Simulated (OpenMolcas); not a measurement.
# CCSD(T)/6-311G run of CH5AlO (SMILES O[CH2][AlH2])

What is the energy difference between two shapes of CH5AlO at CCSD(T)/6-311G? 

The calculation is run with OpenMolcas 26.06.

6 further runs of the same task are left out: 5 that didn't finish, 1 set aside as unsound or not needed.

## Step 1: Starting point

CH5AlO: 8 atoms, total charge 0, spin state singlet. As SMILES, `O[CH2][AlH2]`. Geometry: a rough force-field guess. This is one conformer, not always the lowest.

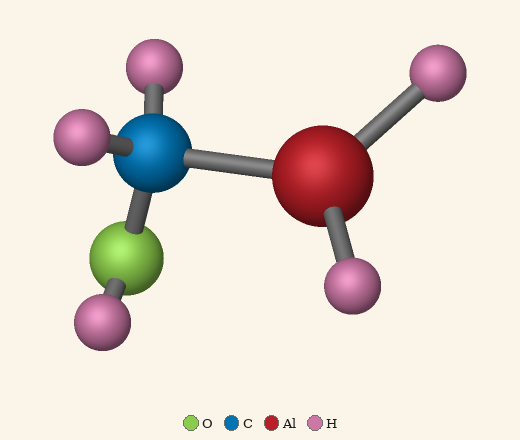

The structure, seen from a chosen angle (oxygen green, carbon blue, aluminium red, hydrogen pink).

## Step 2: A single-point energy at CCSD(T)/6-311G

Input file mol.input:

```
&GATEWAY
  BasLib = $CurrDir
  Coord
  8
  angstrom
  O       -1.141200       0.765900      -0.790100
  C       -0.274600       0.697400       0.247500
  Al       0.889400      -0.877600      -0.046300
  H       -1.806800       0.126400      -0.649400
  H       -0.795500       0.601800       1.206700
  H        0.361500       1.627100       0.271500
  H        0.322600      -2.343800      -0.105200
  H        2.536600      -0.654200      -0.190600
  Basis = 6-311G
  Group = NoSym

&SEWARD

&SCF
  PrOrbitals = 1 1

&RASSCF
  FileOrb = $Project.ScfOrb
  Spin = 1
  Nactel = 0 0 0
  Inactive = 16
  Ras2 = 0
  OutOrbitals = Canonical
  OrbListing = Few

&MOTRA
  JobIph
  Frozen = 7

&CCSDT
  CCT
  Triples = 2
  Iterations = 50
  Extrapolation = 5 4
```

The basis set 6-311G is read from a file made from the Basis Set Exchange's data (not shown).

Command:

```console
$ export MOLCAS_MEM=1860
$ pymolcas mol.input > mol.log
```

Standard output (excerpt; [...] marks lines left out):

```text
--- Start Module: gateway ---
[...]
--- Stop Module: gateway /rc=_RC_ALL_IS_WELL_ ---
[...]
      Basis functions           62
[...]
       Convergence after  11 Iterations
[...]
::    Total SCF energy                               -357.4639699826
[...]
      Total spin, S                                     0.0000000000
[...]
      Number of active orbitals                  0
[...]
      Spin quantum number                      0.0
[...]
      Active orbitals                            0
[...]
      Number of CSFs                             1
[...]
      Number of root(s) required                 1
[...]
      Convergence after  4 iterations
[...]
      Natural orbitals and occupation numbers for root  1
      ************************************************************************************************************************
      *                                                    Final results                                                     *
      ************************************************************************************************************************
[...]
::    RASSCF root number  1 Total energy:   -357.46396998
[...]
      Total electronic charge=   32.000000
      Total            charge=   -0.000000
[...]
      Dipole Moment (debye):
      Origin of the operator (angstrom)=    0.0512   -0.0618   -0.1729
                   X= -7.8562E-01               Y= -1.0897E+00               Z=  1.5398E+00           Total=  2.0435E+00
      Quadrupole Moment (debye*angstrom):
[...]
--- Start Module: motra ---
[...]
      *** WARNING: Default frozen orbitals is overwritten by user input.
      *** Default values:   4
[...]
--- Stop Module: motra /rc=_RC_ALL_IS_WELL_ ---
--- Start Module: ccsdt ---
[...]
      Convergence after                    13  Iterations
      Total energy (diff) :    -357.75984758       0.00000001
[...]
 METHOD                       : CCSD+T(CCSD)+<T3(1)WT1> = CCSD(T)
[...]
       CCSD     =      -357.7598475759378
[...]
--- Stop Module: ccsdt /rc=_RC_ALL_IS_WELL_ ---
[...]
```

Run time: 8.7 s. Hardware: 1 thread of Arm Neoverse V2, shared host; peak memory 0.4 GiB.

## Step 3: The distorted shape, same level

Input file mol.input:

```
>>> EXPORT MOLCAS_PRINT=2
&GATEWAY
BasLib=$CurrDir
Coord
8
angstrom
O       -1.148938       0.762544      -0.784673
C       -0.248481       0.671508       0.237200
Al       0.878013      -0.876389      -0.081355
H       -1.801192       0.105173      -0.652437
H       -0.778851       0.607693       1.232152
H        0.370512       1.671661       0.264843
H        0.337374      -2.299004      -0.097092
H        2.528994      -0.649185      -0.172803
Basis=6-311G
Group=NoSym
&SEWARD
&SCF
PrOrbitals=1 1
&RASSCF
FileOrb=$Project.ScfOrb
Spin=1
Nactel=0 0 0
Inactive=16
Ras2=0
OutOrbitals=Canonical
OrbListing=Few
&MOTRA
JobIph
Frozen=7
&CCSDT
CCT
Triples=2
Iterations=50
Extrapolation=5 4
```

The basis set 6-311G is read from a file made from the Basis Set Exchange's data (not shown).

Command:

```console
$ export MOLCAS_MEM=1860
$ pymolcas mol.input > mol.log
```

Standard output (excerpt; [...] marks lines left out):

```text
--- Start Module: gateway ---
[...]
--- Stop Module: gateway /rc=_RC_ALL_IS_WELL_ ---
[...]
      Basis functions           62
[...]
       Convergence after  11 Iterations
[...]
::    Total SCF energy                               -357.4592821337
[...]
      Total spin, S                                     0.0000000000
[...]
      Number of active orbitals                  0
[...]
      Spin quantum number                      0.0
[...]
      Active orbitals                            0
[...]
      Number of CSFs                             1
[...]
      Number of root(s) required                 1
[...]
      Convergence after  4 iterations
[...]
      Natural orbitals and occupation numbers for root  1
      ************************************************************************************************************************
      *                                                    Final results                                                     *
      ************************************************************************************************************************
[...]
::    RASSCF root number  1 Total energy:   -357.45928213
[...]
      Total electronic charge=   32.000000
      Total            charge=   -0.000000
[...]
      Dipole Moment (debye):
      Origin of the operator (angstrom)=    0.0499   -0.0660   -0.1886
                   X= -8.0822E-01               Y= -1.2798E+00               Z=  1.2656E+00           Total=  1.9730E+00
      Quadrupole Moment (debye*angstrom):
[...]
--- Start Module: motra ---
[...]
      *** WARNING: Default frozen orbitals is overwritten by user input.
      *** Default values:   4
[...]
--- Stop Module: motra /rc=_RC_ALL_IS_WELL_ ---
--- Start Module: ccsdt ---
[...]
      Convergence after                    13  Iterations
      Total energy (diff) :    -357.75665768       0.00000006
[...]
 METHOD                       : CCSD+T(CCSD)+<T3(1)WT1> = CCSD(T)
[...]
       CCSD     =      -357.7566576759085
[...]
--- Stop Module: ccsdt /rc=_RC_ALL_IS_WELL_ ---
[...]
```

Run time: 9 s. Hardware: 1 thread of Arm Neoverse V2, shared host; peak memory 0.4 GiB.

## Step 4: Summary of results

At CCSD(T)/6-311G, 7 core orbitals frozen:

```
                                                    quantity          value
                                   first shape: total energy  -357.76764 Eh
             first shape: dipole moment (mean-field density)         2.04 D
            first shape: HOMO energy (Hartree–Fock orbitals)       -9.79 eV
            first shape: LUMO energy (Hartree–Fock orbitals)        0.85 eV
          first shape: HOMO–LUMO gap (Hartree–Fock orbitals)       10.64 eV
    first shape: correlation energy (7 core orbitals frozen)     -303.7 mEh
                                 first shape: (T) correction      -7.80 mEh
                               distorted shape: total energy  -357.76456 Eh
         distorted shape: dipole moment (mean-field density)         1.97 D
        distorted shape: HOMO energy (Hartree–Fock orbitals)      -10.03 eV
        distorted shape: LUMO energy (Hartree–Fock orbitals)        0.85 eV
      distorted shape: HOMO–LUMO gap (Hartree–Fock orbitals)       10.88 eV
distorted shape: correlation energy (7 core orbitals frozen)     -305.3 mEh
                             distorted shape: (T) correction      -7.90 mEh
                      energy change with the atoms displaced       0.084 eV
```

**Reading.** With the atoms displaced the energy rises by 0.08 eV (8.1 kJ/mol). The first shape isn't relaxed at this level, so the change isn't measured from a minimum. Mulliken charges (first shape) of the mean-field density run from -0.67 on O1 to +1.10 on Al3. The triples (first shape) make up 2.6 % of the correlation energy. The triples (distorted shape) make up 2.6 % of the correlation energy.
